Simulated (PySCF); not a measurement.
# Frequency calculation, with input and output: GeCl4

The run: frequency calculation of GeCl4. Method and program: RKS-based PBE0, Ge def2-TZVP, Cl def2-TZVP; non-relativistic Hamiltonian; density fitting (PySCF 2.14.0).

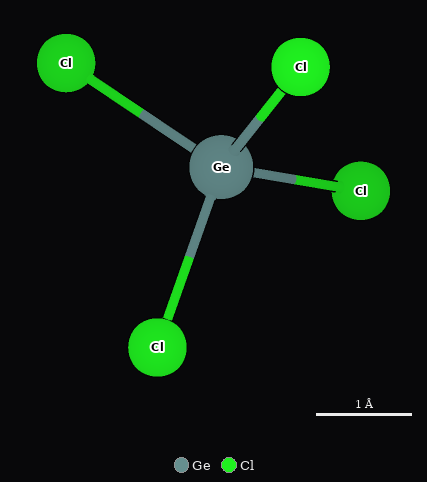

*The structure (ball-and-stick view, seen at a tilt). Sticks mark near contacts.*

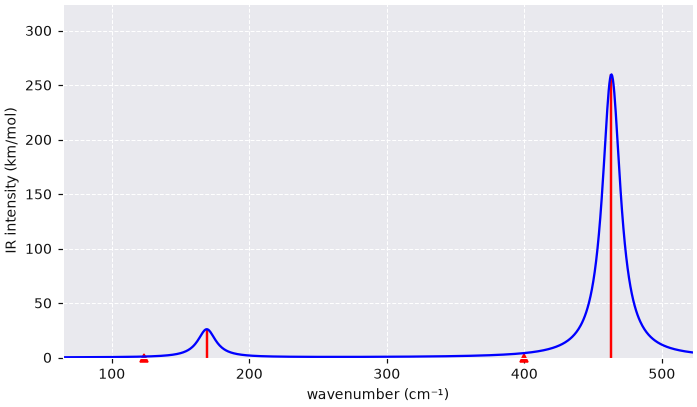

*Harmonic infrared spectrum, unscaled: sticks (degenerate modes added up, dark ones marked on the axis) with a Lorentzian envelope of 16 cm⁻¹ full width, scaled to the tallest stick.*

9 modes from 124 to 463 cm⁻¹, none imaginary. The strongest line is at 463 cm⁻¹ (260 km/mol). All modes, in cm⁻¹ (km/mol): 124 (0.0), 124 (0.0), 169 (8.6), 169 (8.6), 169 (8.6), 400 (0.0), 463 (87), 463 (87), 463 (87).

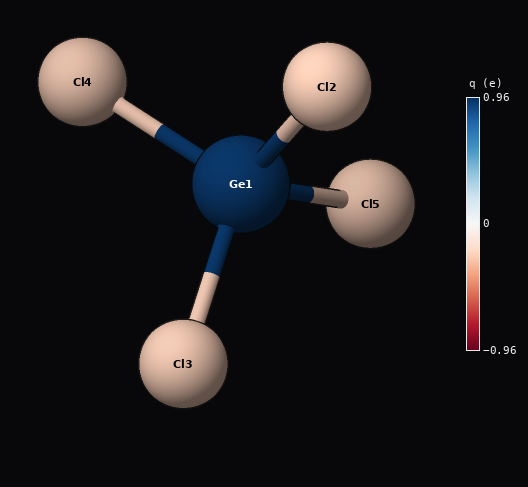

*Mulliken charges, as the colour of each atom (ball-and-stick view, seen at a tilt; atoms are numbered from 1 in the order of the input; Mulliken charges depend strongly on the basis).*

By element: Ge +0.92 and Cl −0.23 e.

The input that produced these results follows, with the program's output.

Input file:
```python
from pyscf import gto, scf, dft
mol = gto.M(atom='''
Ge    -0.000000    -0.000000     0.000000
Cl     1.222230    -1.222230    -1.222230
Cl     1.222230     1.222230     1.222230
Cl    -1.222230     1.222230    -1.222230
Cl    -1.222230    -1.222230     1.222230''',
    basis={'Ge': 'def2-TZVP', 'Cl': 'def2-TZVP'},
    charge=0, spin=0)
mf = dft.RKS(mol, xc='PBE0')
mf.grids.atom_grid = (75, 302)
aux = {'Ge': 'def2-universal-JKFIT', 'Cl': 'def2-universal-JKFIT'}
mf = mf.density_fit(auxbasis=aux)
mf.conv_tol = 1e-09
mf.diis_space = 10
mf.max_cycle = 60
mf.verbose = 4
mf.kernel()
```

The script is an equivalent of the set-up of the self-consistent field. The run itself was carried out by a driver, which started from the orbitals of the step before it where there was one and computed the further properties.

Command:
```bash
OMP_NUM_THREADS=4 python axn.py task.json out
```

The program's output:
```
init E= -3917.17489374168
  HOMO = -0.355246835466985  LUMO = -0.0825149663441636  gap/eV = 7.42141
cycle= 1 E= -3917.17489374167  delta_E= 1e-11  |g|= 3.31e-06  |ddm|= 4.51e-06
  HOMO = -0.35524641264194  LUMO = -0.0825142129680039  gap/eV = 7.42142
Extra cycle  E= -3917.17489374166  delta_E= 3.64e-12  |g|= 5.02e-06  |ddm|= 6.1e-06
converged SCF energy = -3917.17489374166
```

Key numbers:

| quantity | value |
| --- | --- |
| outcome | converged |
| total energy | −3917.174894 hartree |
| HOMO | −9.67 eV |
| LUMO | −2.25 eV |
| zero-point energy | 0.005796 hartree |
| dipole moment | 0.00 D |
| wavenumbers, lowest and highest | 124 and 463 cm⁻¹ |
| hardware | 4 threads of Arm Neoverse V2, 24 GiB of memory available, shared host |
| wall time | 58 s (CPU time 3.2 min) |
| peak memory | 2.2 GiB |
